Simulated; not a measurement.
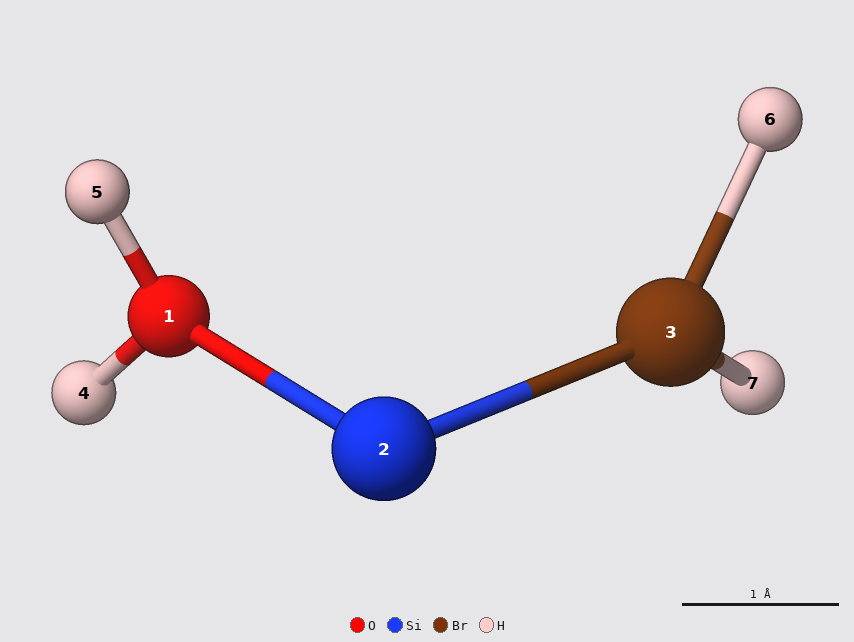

Orthographic view with a scale bar. Charge +1, singlet. Computed geometry: PBE0-D4/def2-TZVP optimisation. No frequency run is at hand to confirm it as a minimum.

Reconstruct the coordinates (Å) as seen: x to the right, y up, z towards the viewer, origin at the mean of the atomic positions.

```xyz
7
BrH4OSi
O   -1.61  -0.03   0.19
Si  -0.22  -0.88   1.27
Br   1.63  -0.13   0.03
H   -2.15  -0.52  -0.44
H   -2.07   0.77   0.48
H    2.27   1.24  -0.17
H    2.15  -0.46  -1.37
```

Run time: the PBE0-D4/def2-TZVP run behind this (7 atoms in its input) took 25 s of wall time on 2 threads of Arm Neoverse V1. The host was shared, and the program was a development build.
